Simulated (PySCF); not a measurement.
# C4H11FOSi: what the fields show

The calculation's input:

```
{"job": {"kind": "nmr", "xc": "PBE0", "basis": "pcSseg-1"}, "charge": 0, "multiplicity": 1}
C     -2.656355    -0.308973     0.805908
C     -1.614286     0.403040    -0.046989
C     -0.235046    -0.241945     0.085789
C      0.821800     0.453575    -0.760035
F      0.982256     1.764791    -0.286535
Si     2.562329    -0.368028    -0.692697
O      3.150190    -0.236691     0.810580
H     -2.743372    -1.352387     0.508905
H     -3.629492     0.162962     0.692103
H     -2.379980    -0.273697     1.857505
H     -1.548426     1.451160     0.252275
H     -1.922076     0.375767    -1.095463
H     -0.283905    -1.286823    -0.227143
H      0.078095    -0.218698     1.132114
H      0.455413     0.573155    -1.784856
H      3.408152     0.326879    -1.661259
H      2.450917    -1.803918    -0.894616
H      3.095026     0.586147     1.292758
```

Run with:

```sh
OMP_NUM_THREADS=1 python probes_run.py task.json out
```

Geometry: GFN2-xTB.

All numbers below come from PBE0/pcSseg-1, SCF density, gas phase, non-relativistic (PySCF 2.14.0).

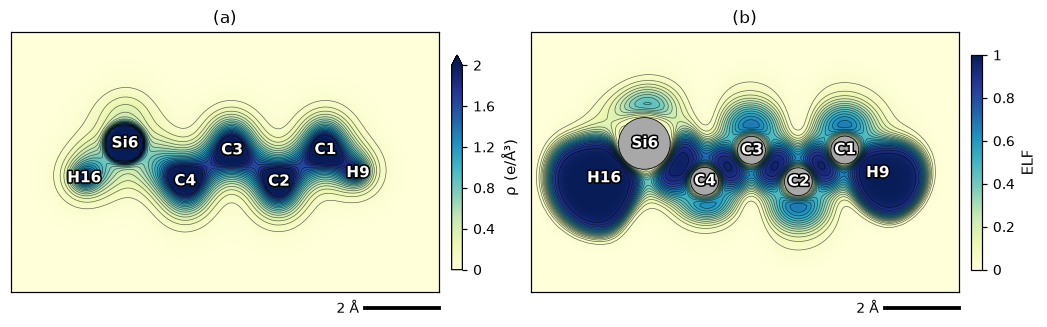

Figure 1. (a) total electron density; (b) electron localisation function on the plane of atoms C3, C4 and Si6. Grey discs cover the atomic cores in the ELF map.

Describe what can be read from this map.

Answer. The plane passes through C, Si and H nuclei.
C–C (1.52 Å): ρ at the midpoint is about 1.7 e/Å³; the ELF peaks at about 0.95 between the atoms; a covalent bond.
C–Si (1.93 Å): the density is about 0.94 e/Å³ at the midpoint; the ELF peaks at about 1 between the atoms; a shared electron pair.
C–H (1.09 Å): ρ is about 2 e/Å³ halfway; the ELF climbs to about 1 towards the hydrogen, as it does in any bond to H; a covalent bond by its length.
Si–H (1.46 Å): ρ at the midpoint is about 0.83 e/Å³; the ELF climbs to about 1 towards the hydrogen.

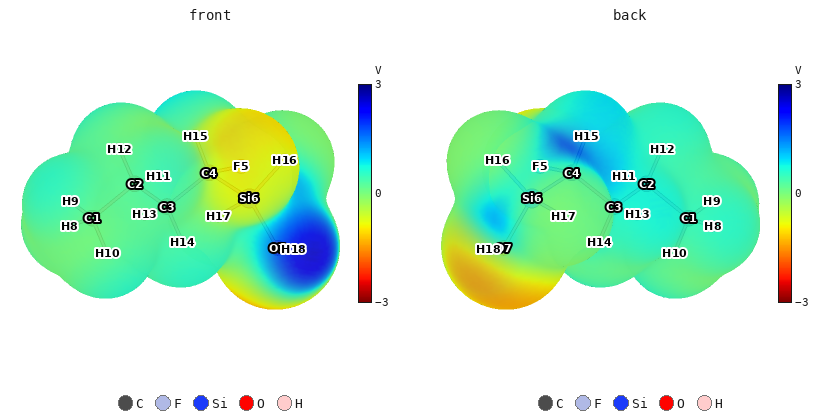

Figure 2. The molecular electrostatic potential painted on the density surface at 0.002 e/bohr³, seen from the front and from behind; the colour scale runs from red (negative) to blue (positive).

Describe the electrostatic potential map.

Answer. The most negative region (about −1.4 V) lies over O7, the most positive (about +2.4 V) over H18. O7 is a likely acceptor of a hydrogen bond.

Cost: the PBE0/pcSseg-1 NMR shielding run behind this (18 atoms in its input) took 59 s of wall time on one thread of Arm Neoverse N1, with a peak memory of 0.82 GiB. The host was shared, so the time is rough.
